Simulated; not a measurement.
## LuAs: single-point calculation

The run: single-point calculation of LuAs (2 atoms in the cell). Method and program: DFT, LDA, plane waves, PAW, no spin polarisation.

Figures and captions count atoms from 1; the log counts them from 0 in places.

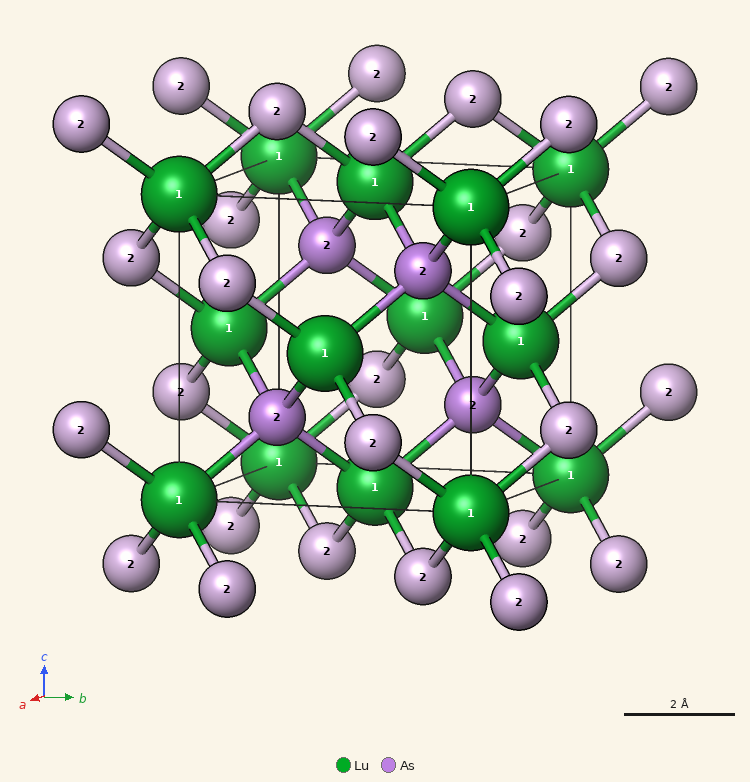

Fig. 1: The structure (ball-and-stick view of the cell 4 times as large as that of the calculation, set on its symmetry axes, seen slightly off an axis; neighbours outside the cell are drawn fainter; atoms are numbered from 1 in the order of the input). An atom can appear more than once, as a periodic image.

## Input file
```yaml
crystal:
  lattice:
    - [0.0, 2.8265532161, 2.8265532161]
    - [2.8265532161, 0.0, 2.8265532161]
    - [2.8265532161, 2.8265532161, 0.0]
  atoms:
    - { symbol: Lu, position: [0.0, 0.0, 0.0] }
    - { symbol: As, position: [0.25, 0.25, 0.25] }
kpoints:
  mp_grid: { grid: [11, 11, 11], shift: [0.5, 0.5, 0.5] }
scf:
  occupations: { method: fermi_dirac, width: 0.05 }
hamiltonian:
  xc: lda
  pseudopotentials: { kind: paw }
output:
  forces: true
  stress: true
  eigenvalues: true
  populations: true
  write_density: true
  write_potential: true
  elf: true
  volumetric_format: npy
basis:
  ecutrho_ratio: 8
```

Command:
```bash
dft run input.yaml --threads 1 --pin off --max-ram 2048MiB --backend cpu --events-out ev --progress --plain --runs-dir out
```

## Output
```
Warning: crystal.symmetry: narrowed to the stabiliser of the k-point mesh — unitary ops 24 → 6; excluded 18 operations that carry a point of the 11×11×11 mesh (shift [0.5, 0.5, 0.5]) off the mesh (the run samples exactly the mesh kpoints.mp_grid names, as under crystal.symmetry.detect: false, and its converged state has the mesh's symmetry, not the crystal's; ε∞, the Born charges and the force constants of a linear response (`dielectric:` by the response, `phonons.method: dfpt`) are averaged over those of the crystal's operations that the state keeps within a tolerance, where `mesh_tensors`, `unaveraged_element` or `gamma_mean_max_change_ev_ang2` stands beside them; a row that `dielectric.field_direction` solves alone is averaged likewise, with nothing beside; a Γ-centred mesh of equal divisions is mapped onto itself by every operation and keeps the whole group, as does a half-shifted one under kpoints.further_shifts: images)
Lu: projections on atomic orbitals take those of the free atom [Kr 4d10] 4f14 5s2 5p6 5d1 6s2, of charge +0.00 (hamiltonian.pseudopotentials.projection_atoms); the dataset's partial waves leave at most 5.1e-5 of an orbital's norm unspanned inside its sphere
Engine: dft, x86_64-unknown-linux-gnu
Pseudopotentials: kind: paw
Pseudopotential: Lu, paw, valence charge 25, recommended cutoff 420 eV (normal), Lu.paw
Pseudopotential: As, paw, valence charge 15, recommended cutoff 420 eV (normal), As.paw
Functional definition: SPW92
  exchange = slater_x
  correlation = pw_c
Crystal: 2 atoms, lattice volume = 45.165 Å³
Basis set: ecut = 420 eV, 893 PW (Γ)
Bands: 24, of which v1, the nominal top of the filled ones, is band 20 counted from 1 (19 counted from 0)
Symmetry: 6 space group operations
k-points: 146 of 1331 (time reversal used)
Non-local potential: Lu, projectors of the file, l = 0: 3, l = 1: 2, l = 2: 2, l = 3: 3
Non-local potential: As, projectors of the file, l = 0: 2, l = 1: 2, l = 2: 3, l = 3: 1
PAW form: soft (Blöchl's): semilocal exchange-correlation on the pseudo side does not see the compensation charge
PAW frozen core: Lu, regenerated for the run's functional, and the local potential with it (the file was generated under x = pbe(κ = 0.804, μ = 0.2195149727645171), c = pbe(β = 0.06672455060314922))
PAW frozen core: As, regenerated for the run's functional, and the local potential with it (the file was generated under x = pbe(κ = 0.804, μ = 0.2195149727645171), c = pbe(β = 0.06672455060314922))
PAW one-centre angular grid: Lu, 590 points (default); XC on 64 Gauss nodes
PAW one-centre angular grid: As, 590 points (default); XC on 64 Gauss nodes
Initial density: superposition of atomic densities (neutral atoms: chi_scale 0, normalization atom), corrected by the library's trained network
Initial wavefunctions: pseudopotential atomic-orbital guess
Functional: x = slater, c = lda
SCF iter   1: F=—  HF=-19267.405770 eV  |F-HF|=—  |Δ(HF+E_count)|=         —  Δρ=5.08e-3  dr2=7.87e-3  ethr=1.77e-3  ⟨swp⟩=5.1  Hψ=17410  notcnv=0
preconditioner: auto → none  [insulator: Δε(μ)=0.973 eV  Ē_g=19.431 eV  σ=0.050 eV  W_gap=1.00  n_scr=14 (ndim 8)  ℏωp=34.1 eV  f_vac=0.047  D(μ)=0.00/eV (n_scr^D=0)  ε∞_Penn≈4.1]
SCF iter   2: F=—  HF=-19267.399067 eV  |F-HF|=—  |Δ(HF+E_count)|=   6.70e-3  Δρ=1.91e-3  dr2=8.03e-4  ethr=1.97e-5  ⟨swp⟩=3.3  Hψ=11304  notcnv=0
SCF iter   3: F=—  HF=-19267.398534 eV  |F-HF|=—  |Δ(HF+E_count)|=   5.33e-4  Δρ=1.31e-3  dr2=3.44e-4  ethr=2.01e-6  ⟨swp⟩=3.0  Hψ=7782  notcnv=0
SCF iter   4: F=—  HF=-19267.398421 eV  |F-HF|=—  |Δ(HF+E_count)|=   1.13e-4  Δρ=5.80e-4  dr2=5.76e-5  ethr=8.61e-7  ⟨swp⟩=2.7  Hψ=7975  notcnv=0
SCF iter   5: F=—  HF=-19267.398421 eV  |F-HF|=—  |Δ(HF+E_count)|=   2.40e-7  Δρ=2.19e-4  dr2=6.73e-6  ethr=1.44e-7  ⟨swp⟩=2.1  Hψ=5241  notcnv=0
SCF iter   6: F=—  HF=-19267.398423 eV  |F-HF|=—  |Δ(HF+E_count)|=   2.02e-6  Δρ=3.94e-5  dr2=2.17e-7  ethr=1.68e-8  ⟨swp⟩=2.2  Hψ=6303  notcnv=0
SCF iter   7: F=-19267.398423 eV  HF=-19267.398423 eV  |F-HF|=5.56e-8  |Δ(HF+E_count)|=   3.59e-8  Δρ=5.28e-6  dr2=5.52e-9  ethr=2.50e-10  ⟨swp⟩=13.7  Hψ=41098  notcnv=0
SCF 1 converged in 7 iterations: F = -19267.398423 eV  dr2 = 5.52e-9
  greatest PAW one-centre occupation: 0.999 electrons in one spin orbital (limit 2), on the As atom at site 1 (counted from 0), in its partial waves of l = 2
```

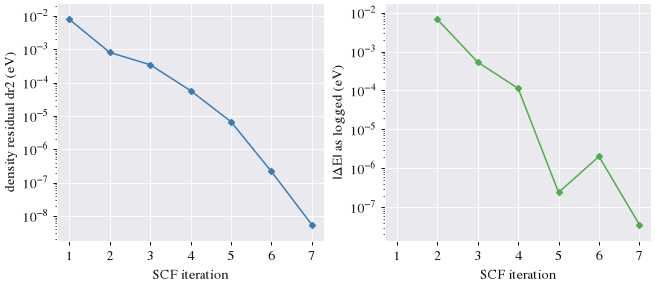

Fig. 2: Convergence of the self-consistent field: density residual dr2 and size of the energy change against the SCF iteration. The residual falls at every step.

```
SCF converged after 7 iterations
Free energy (F): -19267.398423 eV
Harris-Foulkes:  -19267.398423 eV  (|F-HF|=5.56e-8)
Internal energy: -19267.398419 eV  (E = F + TS)
E sigma→0 (E₀):  -19267.398421 eV
Entropy (-TS):   -0.000004 eV (-0.002 meV/atom)
Fermi energy:    12.748879 eV
--- Per-component energies (eV) ---
  E_band       = -187.916370
  E_kinetic    = 539.194205
  E_local      = -8749.750594  (includes V_loc(G=0)·N_el)
  E_nonlocal   = -77.377496
  E_hartree    = 3938.388795
  E_xc         = -301.771935
  E_vxc        = -345.745637  (∫ρ·V_xc dr)
  E_paw        = -8891.056741  (= ΣΔE_a)
  E_vpaw       = 568.989068  (= ΣTr[D̂ρ^β])
  E_aug_tail   = 0.000005  (compensation charges beyond the density's cutoff)
  E_ewald      = -5729.418524
  E_core_change = 4.393865  (= ΣΔE_core)
  E_smearing   = -0.000004  (= −TS)
  E_closure    = 0.000000  (closes the sum)
  Σ components = -19267.398423   (vs F -19267.398423, Δ=0.00e0)
--- Forces (eV/Å), atoms counted from 1 ---
  atom   1  Lu    -0.00000051    -0.00000051    -0.00000051
  atom   2  As     0.00000060     0.00000060     0.00000060
  max |Σ_I F_I| component: 8.98e-8 eV/Å
--- Stress (GPa, compression-positive) ---
       27.191698      -0.000053      -0.000053
       -0.000053      27.191698      -0.000053
       -0.000053      -0.000053      27.191698
  P = ⅓ Tr σ = 27.1917 GPa (271.917 kbar)
--- Band table (eV; the first three rows and the last of 146) ---
  k-point 0: bands = ["-42.4563", "-21.4128", "-21.4128", "-21.4125", "-21.3757", "-21.3757", "-13.2427", "-13.2385", "-13.2385", "1.4015", "8.6059", "8.6072", "8.6072", "8.6625", "8.7080", "8.7080", "8.7090", "10.7722", "10.8464", "10.8464", "15.9130", "15.9130", "15.9618", "20.7584"]
  k-point 1: bands = ["-42.4557", "-21.4124", "-21.4122", "-21.4108", "-21.3758", "-21.3757", "-13.2662", "-13.2450", "-13.2408", "1.5295", "8.6017", "8.6092", "8.6111", "8.6677", "8.7023", "8.7046", "8.7085", "10.4984", "10.9133", "10.9154", "15.6838", "15.8972", "16.4920", "20.4714"]
  k-point 2: bands = ["-42.4546", "-21.4115", "-21.4111", "-21.4070", "-21.3759", "-21.3757", "-13.3196", "-13.2544", "-13.2479", "1.8175", "8.5949", "8.6141", "8.6171", "8.6791", "8.6938", "8.6968", "8.7087", "10.0440", "11.0398", "11.0515", "15.4812", "15.8275", "17.3840", "19.8511"]
  k-point 145: bands = ["-42.4514", "-21.4087", "-21.4087", "-21.3956", "-21.3757", "-21.3757", "-13.4721", "-13.2725", "-13.2725", "2.6980", "8.6176", "8.6198", "8.6198", "8.6760", "8.6936", "8.6936", "8.7105", "9.3470", "11.2707", "11.2707", "16.1351", "16.6200", "16.6200", "18.1745"]
--- Löwdin populations: 2 sites ---
  site symbol       q [e]
     0     Lu     24.6871
     1     As     15.2774
  spilling = 0.000886 (of n_electrons = 40.000000)
```

## File populations.tsv
```
# site	symbol	l	j	q
# orbitals = lowdin
# n_electrons = 40.000000
# spilling = 0.000886
# projection_atom_Lu: [Kr 4d10] 4f14 5s2 5p6 5d1 6s2
0	Lu	0_5S	-	1.975350
0	Lu	0_6S	-	0.457518
0	Lu	1_5P	-	5.964347
0	Lu	2_5D	-	2.307336
0	Lu	3_4F	-	13.982573
1	As	0_4S	-	1.425163
1	As	1_4P	-	3.861657
1	As	2_3D	-	9.990608
```

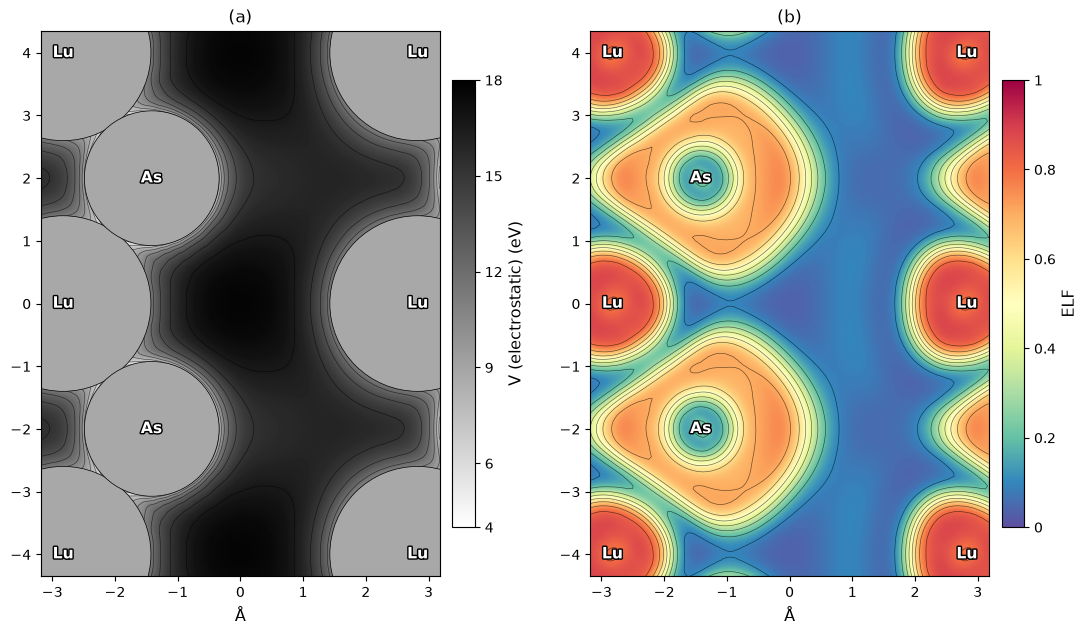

Fig. 3: (a) electrostatic potential (local pseudopotential plus Hartree) felt by an electron; (b) electron localisation function on the (011) plane of the conventional cell. Grey discs, where drawn, cover atomic cores. Lu–As (2.45 Å): the ELF is about 0.35 at the midpoint. The strong features right at Lu lie inside the PAW spheres (semicore, d or f shells) and say nothing about bonding. Outside the cores the potential energy rises away from the atoms and is highest about 2.4 Å from the nearest atoms; outside the discs it spans about 13 eV, and its zero is arbitrary. In a PAW calculation such maps are meaningful between the atoms, not at the nuclei.

## Summary

```json
{"quantity": "outcome", "value": "converged"}
{"quantity": "space group (tolerance 0.01 Å)", "value": "F-43m (216)"}
{"quantity": "electrons treated", "value": "40"}
{"quantity": "free energy", "value": "−19267.3984 eV"}
{"quantity": "Fermi energy", "value": "12.749 eV"}
{"quantity": "pressure", "value": "27.19 GPa"}
{"quantity": "largest force (length of the vector)", "value": "under 0.001 eV/Å"}
{"quantity": "hardware", "value": "1 thread of Intel Xeon @ 2.90GHz (Ice Lake), 32 GiB of memory available, shared host"}
{"quantity": "wall time", "value": "20 s"}
{"quantity": "peak memory", "value": "0.51 GiB"}
```

## Remarks

Settings chosen away from the usual ones: basis.ecutrho_ratio = 8, kpoints.mp_grid.shift = [0.5, 0.5, 0.5]. The program warns: the k-point mesh lowers the symmetry that the run can use. The cell is under a pressure of 27 GPa at this level, so it is not at its equilibrium volume.
